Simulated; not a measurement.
## HgH2 (model cell, started as CdI2 type): a soft mode frozen in

Wanted: the energy along a soft mode of HgH2 (model cell, started as CdI2 type) and the structure at the end.

Main program and level: unnamed code; DFT PBE, scalar-relativistic, plane waves, PAW.

The structure was built from a prototype and need not be the compound's stable phase.

## (1) Starting point

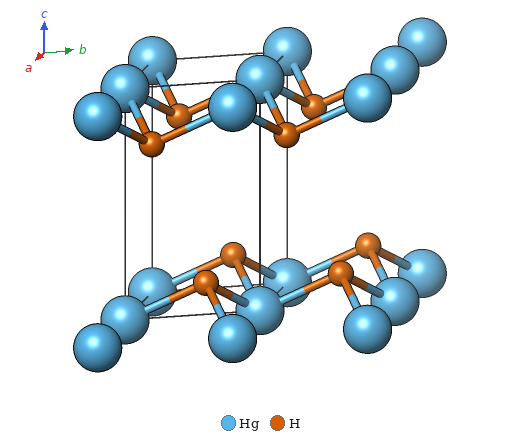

Start, viewed slightly off an axis; mercury blue, hydrogen orange. 2×2×1 cells are drawn. Bonds to atoms that aren't drawn are left out. Some periodic images of atoms are drawn too.

## (2) The dispersion

The cell comes from relaxations at this level that are not shown. Stability and thermal properties need the whole zone. Linear response on a 3×3×2 q mesh gives force constants as far as a supercell of that size would.

File input.yaml:

```yaml
crystal:
  lattice:
    - [3.2683265306, 0.0, 0.0]
    - [-1.6341632653, 2.8304538034, 0.0]
    - [0.0, 0.0, 5.405765406]
  atoms:
    - { symbol: Hg, position: [0.0, 0.0, 0.0] }
    - { symbol: H, position: [0.3333333333, 0.6666666667, 0.1736023146] }
    - { symbol: H, position: [0.6666666667, 0.3333333333, 0.8263976854] }
kpoints:
  mp_grid: { grid: [12, 12, 8] }
hamiltonian:
  xc: pbe
scf:
  occupations: { method: methfessel_paxton, width: 0.15 }
output:
  eigenvalues: true
phonons:
  method: dfpt
  qmesh: [3, 3, 2]
  temperatures: { t_max: 1000, t_step: 50 }
  qpath:
    path:
      - [[0.0, 0.0, 0.0], [0.5, 0.0, 0.0], [0.33333333, 0.33333333, 0.0], [0.0, 0.0, 0.0], [0.0, 0.0, 0.5], [0.5, 0.0, 0.5], [0.33333333, 0.33333333, 0.5], [0.0, 0.0, 0.5]]
      - [[0.5, 0.0, 0.5], [0.5, 0.0, 0.0]]
      - [[0.33333333, 0.33333333, 0.5], [0.33333333, 0.33333333, 0.0]]
    npoints: 10
```

On the command line:

```console
$ dft run input.yaml --threads 4 --pin off --max-ram 7168MiB --backend cpu --events-out ev --progress --plain --runs-dir out
```

Numbers of over 12 decimals in the logs are rounded to 6 here.

The program printed:

```text
Warning: phonons: the dynamical matrix that this run interpolates holds no multipole term above the dipole-dipole one, and a site of this crystal is no centre of inversion, so its interpolated transverse optical and acoustic branches and sound speeds can stay off near Gamma, and the density of states and the thermodynamics with them. What a run solves at a wave vector of phonons.qpoints, Gamma apart, where the deck admits one, is free of this, and under fd what a larger phonons.supercell samples
Engine: dft, x86_64-unknown-linux-gnu
Pseudopotentials: kind: paw
Pseudopotential: Hg, paw, valence charge 20, recommended cutoff 420 eV (normal), Hg.paw
Pseudopotential: H, paw, valence charge 1, recommended cutoff 420 eV (normal), H.paw
Functional definition: PBE
  parameter kappa = 0.804
  parameter beta = 0.066725
  exchange = pbe_x(kappa = kappa, mu = beta*pi^2/3)
  correlation = pbe_c(beta = beta)
Crystal: 3 atoms, lattice volume = 50.008 Å³
Basis set: ecut = 420 eV, 991 PW (Γ), exchange–correlation on 48×48×80 points (8 copies of the dense FFT grid, shifted against one another)
Bands: 15, of which v1, the nominal top of the filled ones, is band 11 counted from 1 (10 counted from 0)
Symmetry: 12 space group operations
k-points: 131 of 1152
Non-local potential: Hg, projectors of the file, l = 0: 3, l = 1: 2, l = 2: 2, l = 3: 1
Non-local potential: H, projectors of the file, l = 0: 2, l = 1: 1
PAW form: soft (Blöchl's): semilocal exchange-correlation on the pseudo side does not see the compensation charge
PAW one-centre angular grid: Hg, 590 points (default); XC on 64 Gauss nodes
PAW one-centre angular grid: H, 110 points (default); XC on 64 Gauss nodes
Initial density: superposition of atomic densities (neutral atoms: chi_scale 0, normalization atom), corrected by the library's trained network
Initial wavefunctions: pseudopotential atomic-orbital guess
Functional: x = pbe(κ = 0.804, μ = 0.219515), c = pbe(β = 0.066725)
SCF iter   1: F=—  HF=-13843.138120 eV  |F-HF|=—  |Δ(HF+E_count)|=         —  Δρ=4.02e-3  dr2=5.81e-3  ethr=1.77e-3  ⟨swp⟩=5.3  Hψ=9560  notcnv=0
preconditioner: auto → none  [metal: Δε(μ)=0.046 eV  Ē_g=11.820 eV  σ=0.150 eV  W_gap=0.25  n_scr=10 (ndim 8)  ℏωp=19.6 eV  f_vac=0.304  D(μ)=0.37/eV (n_scr^D=0)  sad-step TF]
SCF iter   2: F=—  HF=-13843.137572 eV  |F-HF|=—  |Δ(HF+E_count)|=   5.48e-4  S|Δr|=    0.00e0  Δρ=2.02e-3  dr2=1.71e-3  ethr=2.64e-5  ⟨swp⟩=2.4  Hψ=3795  notcnv=0
SCF iter   3: F=—  HF=-13843.137290 eV  |F-HF|=—  |Δ(HF+E_count)|=   2.81e-4  S|Δr|=    0.00e0  Δρ=4.64e-4  dr2=1.07e-4  ethr=7.78e-6  ⟨swp⟩=2.3  Hψ=2413  notcnv=0
SCF iter   4: F=—  HF=-13843.137260 eV  |F-HF|=—  |Δ(HF+E_count)|=   3.07e-5  S|Δr|=    0.00e0  Δρ=9.84e-5  dr2=3.75e-6  ethr=4.84e-7  ⟨swp⟩=2.1  Hψ=2969  notcnv=0
SCF iter   5: F=—  HF=-13843.137267 eV  |F-HF|=—  |Δ(HF+E_count)|=   6.90e-6  S|Δr|=    0.00e0  Δρ=2.22e-5  dr2=1.24e-7  ethr=1.70e-8  ⟨swp⟩=2.0  Hψ=3202  notcnv=0
SCF iter   6: F=—  HF=-13843.137265 eV  |F-HF|=—  |Δ(HF+E_count)|=   2.08e-6  S|Δr|=    0.00e0  Δρ=3.28e-6  dr2=3.74e-9  ethr=5.65e-10  ⟨swp⟩=2.4  Hψ=3214  notcnv=0
SCF iter   7: F=—  HF=-13843.137265 eV  |F-HF|=—  |Δ(HF+E_count)|=   1.24e-9  S|Δr|=    0.00e0  Δρ=3.46e-7  dr2=5.33e-11  ethr=1.70e-11  ⟨swp⟩=2.0  Hψ=3018  notcnv=0
SCF iter   8: F=-13843.137265 eV  HF=-13843.137265 eV  |F-HF|=1.09e-11  |Δ(HF+E_count)|=  9.09e-12  S|Δr|=    0.00e0  Δρ=5.57e-8  dr2=1.57e-12  ethr=1.00e-12  ⟨swp⟩=5.8  Hψ=8235  notcnv=0
SCF 1 converged in 8 iterations: F = -13843.137265 eV  dr2 = 1.57e-12
  greatest PAW one-centre occupation: 1.000 electrons in one spin orbital (limit 2), on the Hg atom at site 0 (counted from 0), in its partial waves of l = 0
Initial density: read from a saved state, or passed on in memory by an earlier SCF of this step, an earlier step, the calling program or the single point that the run made first
iter 1 solved again at ethr=3.50e-8 eV; its pass at ethr=3.10e-3 eV (dr2=7.70e-6 eV) is discarded
SCF iter   1: F=—  HF=-13843.137262 eV  |F-HF|=—  |Δ(HF+E_count)|=         —  Δρ=3.14e-7  dr2=8.89e-11  ethr=3.50e-8  ⟨swp⟩=3.9  Hψ=15085  notcnv=0
eigensolver tolerance schedule: the retry pair's looser diagonalisation over-reported the residual by 86591.57 of it (diagonalisation noise at 43.71 of the residual, at the tolerance the schedule requests for it); recorded, not acted on — ethr = c·dr2/N_el stays at c = 1.0e-1
preconditioner: auto → LDOS  [metal: Δε(μ)=0.044 eV  Ē_g=11.865 eV  σ=0.150 eV  W_gap=0.25  n_scr=10 (ndim 8)  ℏωp=19.6 eV  f_vac=0.305  D(μ)=0.37/eV (n_scr^D=2)  β→1.0]
SCF iter   2: F=—  HF=-13843.137265 eV  |F-HF|=—  |Δ(HF+E_count)|=   2.05e-6  S|Δr|=    0.00e0  Δρ=3.82e-7  dr2=1.16e-10  ethr=1.00e-12  ⟨swp⟩=3.6  Hψ=4993  notcnv=0
SCF iter   3: F=—  HF=-13843.137265 eV  |F-HF|=—  |Δ(HF+E_count)|=  2.55e-11  S|Δr|=    0.00e0  Δρ=1.56e-7  dr2=2.23e-11  ethr=1.00e-12  ⟨swp⟩=1.0  Hψ=1965  notcnv=0
SCF iter   4: F=-13843.137265 eV  HF=-13843.137265 eV  |F-HF|=1.82e-12  |Δ(HF+E_count)|=  7.28e-12  S|Δr|=    0.00e0  Δρ=1.11e-7  dr2=9.76e-12  ethr=1.00e-12  ⟨swp⟩=1.2  Hψ=4763  notcnv=0
SCF 2 converged in 4 iterations: F = -13843.137265 eV  dr2 = 9.76e-12
phonons: the bands overlap, so this run is a metal and interpolates without the dipole-dipole term. If the crystal is really an insulator or semiconductor, its LO-TO splitting is missing
NSCF: frozen V_eff on 131 k-points
WARN: eigensolver did not converge (k=5): 1 band(s) unlocked after 20 sweeps at ethr=1.41e-12 eV (storage-precision floor; scheduled 1.00e-12 eV) (lowest unlocked band 14, counted from 0; max residual 3.54e-6 eV among the unlocked bands, 3.54e-6 eV over every band; other slots of this pass that fall short are told together in one closing line; warning suppressed until the next SCF loop or pass starts)
WARN: eigensolver did not converge in 4 slots of this pass, the one above among them; of largest residual over every band (k=12): 1 band(s) unlocked (lowest unlocked band 14, counted from 0; max residual 1.16e-5 eV among the unlocked bands, 1.16e-5 eV over every band); of lowest unlocked band (k=5): band 14
NSCF: frozen V_eff on 320 k-points
DFPT response loops at q = (0, 0, 0) (fractional): preconditioner auto → none (partly filled bands, converged f_vac=0.305); β = 0.50; Broyden in place of MSR1
NSCF: frozen V_eff on 640 k-points
DFPT response loops at q = (0, 0, -0.5) (fractional): mixed as the last ones told, above
NSCF: frozen V_eff on 1248 k-points
DFPT response loops at q = (0, 0.333333, 0) (fractional): mixed as the last ones told, above
NSCF: frozen V_eff on 1248 k-points
DFPT response loops at q = (0, 0.333333, -0.5) (fractional): mixed as the last ones told, above
NSCF: frozen V_eff on 1176 k-points
DFPT response loops at q = (0.333333, 0.333333, 0) (fractional): mixed as the last ones told, above
NSCF: frozen V_eff on 1176 k-points
DFPT response loops at q = (0.333333, 0.333333, -0.5) (fractional): mixed as the last ones told, above
WARN: phonons: 18 modes above zero would be rigid motions if what is in doubt were free, and are counted in the zero-point energy, free energy, entropy and heat capacity. With what each adds to F at 1000 K, by the weight of its row in the mesh: 0.37 cm⁻¹ (-0.000 eV; rigid weight 1.000, of which rotation 0.000), 0.37 cm⁻¹ (-0.000 eV; rigid weight 1.000, of which rotation 0.000), 0.65 cm⁻¹ (-0.000 eV; rigid weight 1.000, of which rotation 0.000), 0.65 cm⁻¹ (-0.000 eV; rigid weight 1.000, of which rotation 0.000), 0.76 cm⁻¹ (-0.000 eV; rigid weight 1.000, of which rotation 0.000), 0.76 cm⁻¹ (-0.000 eV; [rest of the remark cut]
SCF converged after 8 iterations
Stability not checked: this state was not tested for a lower state beside it, because cold or Methfessel-Paxton smearing, or corrected tetrahedra, fill the levels in a way that the test cannot read (fill_not_monotonic; see scf.lower_state_search)
Free energy (F): -13843.137265 eV
Harris-Foulkes:  -13843.137265 eV  (|F-HF|=1.09e-11)
Internal energy: -13843.136807 eV  (E = F + TS)
E sigma→0 (E₀):  -13843.137150 eV
Entropy (-TS):   -0.000457 eV (-0.152 meV/atom)
Fermi energy:    4.971414 eV
--- Per-component energies (eV) ---
  E_band       = -578.261344
  E_kinetic    = 627.256960
  E_local      = -4234.445779  (includes V_loc(G=0)·N_el)
  E_nonlocal   = 74.991304
  E_hartree    = 1839.405465
  E_xc         = -236.919786
  E_vxc        = -283.628137  (∫ρ·V_xc dr)
  E_paw        = -9944.725742  (= ΣΔE_a)
  E_vpaw       = -441.245813  (= ΣTr[D̂ρ^β])
  E_aug_tail   = -0.000908  (compensation charges beyond the density's cutoff)
  E_ewald      = -1968.698323
  E_smearing   = -0.000457  (= −TS)
  E_closure    = 0.000000  (closes the sum)
  Σ components = -13843.137265   (vs F -13843.137265, Δ=0.00e0)
--- Band table (eV; the first three rows and the last of 131) ---
  k-point 0: bands = [... 7 lower, -1.3246, -1.1053, -1.1053, 1.9928, 9.3076, 12.9025, 13.8901, 18.1076]
  k-point 1: bands = [... 7 lower, -1.3103, -1.1055, -1.1055, 1.9168, 9.4662, 12.8700, 13.9875, 18.1321]
  k-point 2: bands = [... 7 lower, -1.2737, -1.1059, -1.1059, 1.7376, 9.8589, 12.7790, 14.3043, 18.1926]
  k-point 130: bands = [... 7 lower, -1.5604, -1.1350, 3.7531, 3.7531, 4.1485, 10.1537, 10.8004, 10.8004]
--- Phonons (Γ-DFPT): 4 representative perturbations + reference (Σ response iterations 14) ---
  ASR residual: 3.384e-5 → 0.000e0 eV/Å²; symmetrization residual: 4.401e-7 eV/Å²
  ASR residual per site (eV/Å²): 3.38e-5 2.33e-6 2.33e-6
  Γ frequencies (cm⁻¹): -634.26 -634.26 -329.01 -329.01 0.00 0.00 0.00 683.88 898.81
--- Phonons (arbitrary-q DFPT): 6 irreducible q on the 3×3×2 mesh ---
  q = [0.0000, 0.0000, 0.0000] (star 1, of the zone-centre solve; hermiticity 2.56e-7, symmetrization 2.67e-13): -634.26 -634.26 -329.01 -329.01 -0.00 0.00 0.00 683.88 898.81
  q = [0.0000, 0.0000, -0.5000] (star 1, 4 solved perturbations in 902 linear systems a pass and spin channel, the states on 320 of 1152 k-point pairs; hermiticity 1.07e-7, symmetrization 2.79e-12): -646.45 -646.45 -330.05 -330.05 0.72 0.72 7.45 709.39 885.74
  q = [0.0000, 0.3333, 0.0000] (star 6, 6 solved perturbations on 624 of 1152 k-point pairs; hermiticity 1.89e-7, symmetrization 7.18e-13): -841.47 -40.49 35.95 87.40 302.30 401.32 684.49 753.34 859.19
  q = [0.0000, 0.3333, -0.5000] (star 6, 6 solved perturbations on 624 of 1152 k-point pairs; hermiticity 2.13e-7, symmetrization 1.64e-12): -839.40 -38.75 36.01 87.00 301.75 400.17 685.38 757.13 857.03
  q = [0.3333, 0.3333, 0.0000] (star 2, 4 solved perturbations in 1600 linear systems a pass and spin channel, the states on 588 of 1152 k-point pairs; hermiticity 2.60e-7, symmetrization 2.59e-8): -390.60 -390.60 -55.55 103.71 103.71 548.60 627.68 843.99 843.99
  q = [0.3333, 0.3333, -0.5000] (star 2, 4 solved perturbations in 1600 linear systems a pass and spin channel, the states on 588 of 1152 k-point pairs; hermiticity 2.67e-7, symmetrization 2.45e-8): -403.06 -403.06 -55.68 102.17 102.17 546.87 627.35 844.35 844.35
  sum rule: each row above includes the acoustic sum rule's correction from the zone centre's row sums; it moved no ω² by more than (0.79 cm⁻¹)²
  mesh force constants: q→R imaginary residual 1.52e-16; ASR residual 3.384e-5 → 0.000e0 eV/Å²; symmetrization residual 8.882e-16 eV/Å²
  interpolated dispersion: 93 rows × 9 modes
  density of states and harmonic sums: on the 24×24×12 q-mesh, interpolated from the force constants of a 3×3×2 supercell (no non-analytic term)
  largest difference from the sums on the solved wave vectors: F 7.88e-2 eV, S 9.44e-5 and C_V 3.49e-5 eV/K
  zero-point energy: 0.178587 eV/cell   skipped modes (ω ≤ 0): 1648, of them read as no rigid motion or as one in doubt: 1645 (2.429e0 modes/cell left out, lowest -906.94 cm⁻¹)   rigid motions above zero, counted: 18   left out of the sums: 2.70e-1 of the cell's modes: C_V's classical limit lies that fraction below 3 k_B per atom; for a crystal, a wire or a layer, F and S can be off by more, and a phonons.interpolated_qmesh denser along its periods is the remedy for the sampling
```

Run time: 2.3 min. Hardware: 4 threads of Intel Xeon Platinum 8488C (Sapphire Rapids), shared host; peak memory 1.3 GiB; 8.8 min of CPU time.

Numbers from this step:

```
volume per atom                                         : 16.67 Å³
gap on the k-mesh                                       : 0 eV
sum-rule residual before enforcement                    : 3.38e-5 eV/Å²
lowest frequency on the path                            : -906.9 cm⁻¹
point group                                             : -3m
highest frequency on the path or at a solved wavevector : 903.5 cm⁻¹
highest optical mode at the zone centre (no LO-TO term) : 898.8 cm⁻¹
lowest optical zone-centre mode                         : -634.3 cm⁻¹
lowest mode on the q mesh (acoustic modes at Γ apart)   : -841.5 cm⁻¹
```

Frequencies (cm⁻¹) solved at each irreducible wavevector; negative means imaginary. Frequencies by wavevector, by row:

```
q in reciprocal lattice units  star  mode 1  mode 2  mode 3  mode 4  mode 5  mode 6  mode 7  mode 8  mode 9
                        0 0 0     1  -634.3  -634.3    -329    -329       0       0       0   683.9   898.8
                     0 0 -0.5     1  -646.5  -646.5  -330.1  -330.1     0.7     0.7     7.5   709.4   885.7
                   0 0.3333 0     6  -841.5   -40.5      36    87.4   302.3   401.3   684.5   753.3   859.2
                0 0.3333 -0.5     6  -839.4   -38.8      36      87   301.8   400.2   685.4   757.1     857
              0.3333 0.3333 0     2  -390.6  -390.6   -55.5   103.7   103.7   548.6   627.7     844     844
           0.3333 0.3333 -0.5     2  -403.1  -403.1   -55.7   102.2   102.2   546.9   627.4   844.4   844.4
```

Interpolated from a 3×3×2 q mesh. Phonon branches along the path, in cm⁻¹:

```
    point  branch 1  branch 2  branch 3  branch 4  branch 5  branch 6  branch 7  branch 8  branch 9
        Γ      -634      -634      -329      -329         0         0         0       684       899
        M      -907       -41        38        97       320       599       742       814       902
        K      -391      -391       -56       104       104       549       628       844       844
        Γ      -634      -634      -329      -329         0         0         0       684       899
        A      -646      -646      -330      -330         1         1         8       709       886
        L      -905       -41        39        97       317       592       744       816       904
        H      -403      -403       -56       102       102       547       627       844       844
        A      -646      -646      -330      -330         1         1         8       709       886
jump to L      -905       -41        39        97       317       592       744       816       904
        M      -907       -41        38        97       320       599       742       814       902
jump to H      -403      -403       -56       102       102       547       627       844       844
        K      -391      -391       -56       104       104       549       628       844       844
```

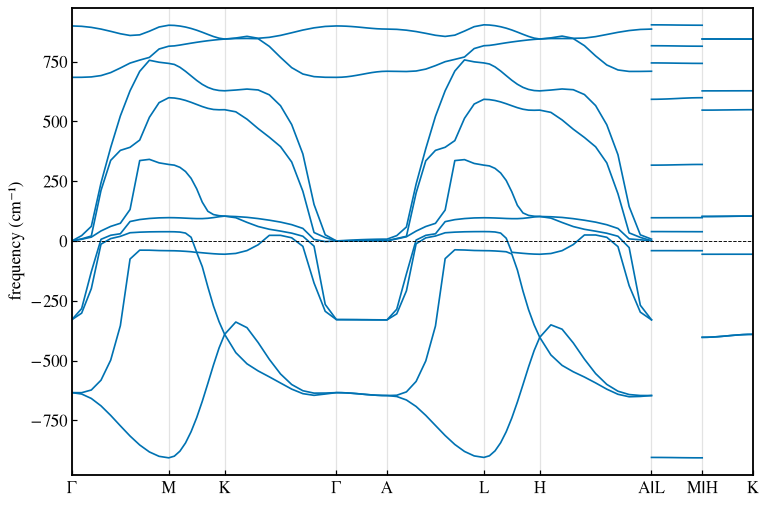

Phonon branches along the path.

Symmetry leaves 6 wavevectors to solve. The lowest mode among them, the acoustic zeros apart, lies at q = (0, 0.333, 0) and is imaginary, 841.5i cm⁻¹, so the energy falls along it. Between them the interpolated path dips to 907i cm⁻¹.

## (3) The mode frozen in, largest atomic shift 0 Å

The mode followed lies at q = (0, 0, -0.5) with frequency 646.5i cm⁻¹ and is 2-fold degenerate, one of the unstable modes though not the softest. At small amplitude the distorted cell has space group no. 15 by a symmetry search on the positions. The undistorted cell that holds it gives the zero of energy on the same k mesh.

System of this step: HgH2 (model cell, started as CdI2 type). It takes space group P-3m1 (No. 164, trigonal). Conventional cell: a = 3.268 Å, b = 3.268 Å, c = 5.406 Å, α = 90.00°, β = 90.00°, γ = 120.00°. Nearest to Hg lie 6 H at 2.11 Å. Nearest to H lie 3 Hg at 2.11 Å. Farther neighbours are not listed.

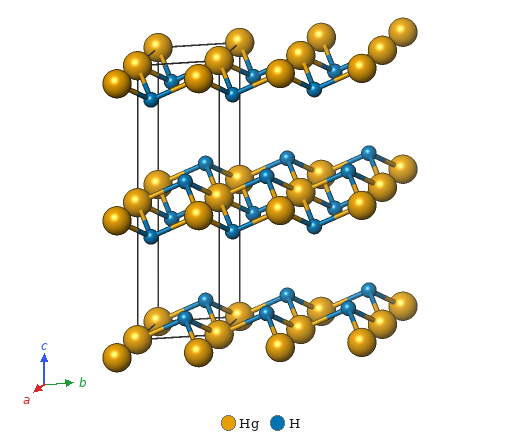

The cell of this step (mercury orange, hydrogen blue). Bonds to atoms that aren't drawn are left out. 2×3×1 cells are drawn. Some periodic images of atoms are drawn too.

File input.yaml:

```yaml
crystal:
  lattice:
    - [3.2683265306, 0.0, 0.0]
    - [-1.6341632653, 2.8304538034, 0.0]
    - [0.0, 0.0, 10.8115308121]
  atoms:
    - { symbol: Hg, position: [0.0, 0.0, 0.0] }
    - { symbol: Hg, position: [0.0, 0.0, 0.5] }
    - { symbol: H, position: [0.3333333333, 0.6666666667, 0.0868011573] }
    - { symbol: H, position: [0.3333333333, 0.6666666667, 0.5868011573] }
    - { symbol: H, position: [0.6666666667, 0.3333333333, 0.4131988427] }
    - { symbol: H, position: [0.6666666667, 0.3333333333, 0.9131988427] }
kpoints:
  mp_grid: { grid: [12, 12, 4] }
hamiltonian:
  xc: pbe
scf:
  occupations: { method: methfessel_paxton, width: 0.15 }
output:
  forces: true
  stress: true
  eigenvalues: true
```

The program printed:

```text
[...]
Crystal: 6 atoms, lattice volume = 100.016 Å³
Basis set: ecut = 420 eV, 1981 PW (Γ), exchange–correlation on 48×48×150 points (8 copies of the dense FFT grid, shifted against one another)
Bands: 28, of which v1, the nominal top of the filled ones, is band 22 counted from 1 (21 counted from 0)
Symmetry: 24 space group operations
[...]
k-points: 69 of 576
[...]
k-point 0: bands = [... 18 lower, -1.1053, -1.1053, 1.4919, 1.9928, 9.3076, 10.4525, 12.6112, 12.9025, ... 2 higher]
  k-point 1: bands = [... 18 lower, -1.1055, -1.1055, 1.5632, 1.9168, 9.4662, 10.2722, 12.6667, 12.8700, ... 2 higher]
  k-point 2: bands = [... 18 lower, -1.1059, -1.1059, 1.7376, 1.7376, 9.8589, 9.8589, 12.7790, 12.7790, ... 2 higher]
  k-point 68: bands = [... 18 lower, 3.7197, 3.7197, 3.7197, 3.7197, 4.0918, 4.0918, 10.6765, 10.6765, ... 2 higher]
[key lines of the parts left out:]
SCF converged after 6 iterations
Free energy (F): -27686.274529 eV
Fermi energy:    4.971429 eV
P = ⅓ Tr σ = 0.0027 GPa (0.027 kbar)
```

Elapsed: 1.4 s, on 4 threads; peak memory 0.52 GiB; 4.8 s of CPU time.

This step gave:

- pressure: 0.002742 GPa
- energy from the undistorted cell: 0 meV/atom

The run ends at a pressure of 0.00 GPa, with forces up to 2.3e-4 eV/Å.

[end of part 1 of 4]

[Logs are printed without paths, hosts, clocks, repeated set-up lines and the standing remarks that a program may print on its own settings, such as how far it seeks lower states.]

[Hosts, paths, dates, database ids (printed as entryN), source tags and the programs' standing remarks are cut or masked in the printed files.]
